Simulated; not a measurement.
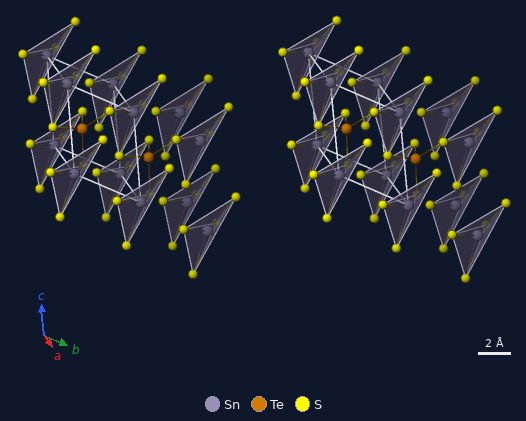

Two geometries of crystalline SnTeS$_{4}$ (built on the InPS4-82 type type), drawn at one scale. One is the start of a relaxation, the other its converged end. A polyhedral model of the cell of the calculation, repeated 1 × 2 × 1 with one cell outlined, seen slightly off an axis.

Level of theory: DFT, r2SCAN+rVV10, plane waves, PAW. Settings: plane-wave cutoff 500 eV; k-point mesh 6 × 6 × 6; occupations fermi dirac; smearing width 0.03 eV; no spin polarisation; cell and atoms relaxed; force threshold 0.01 eV/Å; at most 120 steps.

Which one is relaxed?

The right one is the relaxed one. The largest moves relative to the cell, 0.19 Å, are those of S atoms. Te and Sn stay in place. Cell: a = b = c 5.769 → 5.959 Å (+3.3 %), α 111.0° → 111.8°, β 111.0° → 111.8°, γ 106.5° → 105.0°. Volume +9.9 %. Near-neighbour distances that change, for instance: S–S 2.707 → 3.041 Å, S–Te 2.428 → 2.342 Å, S–Sn 2.976 → 2.928 Å. Among the angles between lasting bonds that change: Sn–S–Te 85.7° → 91.7°, S–Sn–S 157.8° → 153.9°, S–Te–S 123.4° → 120.9°. The space group stays I-4 (No. 82). The energy falls by 0.172 eV per cell of the calculation in 6 accepted moves (8 points after the start). The largest force component goes from 0.28 to 0.0016 eV/Å. The pressure goes from 0.96 to 0.04 GPa. The line search rejected the trial step at point 2 of the run. The SCF was repeated once at an unchanged geometry on a basis and grid sized afresh for the cell, which shifted the energy by 1.9 meV per cell of the calculation at most.

The r2SCAN+rVV10 relaxation behind this (6 atoms in its input) took 4.4 min (wall time) on 2 threads of Arm Neoverse V2, with a peak memory of 1 GiB. Launch command: `dft run input.yaml --threads 2 --pin off --max-ram 2211MiB --backend cpu --events-out ev --progress --plain --runs-dir out`. The host was shared, so the time is rough. The program was a development build.
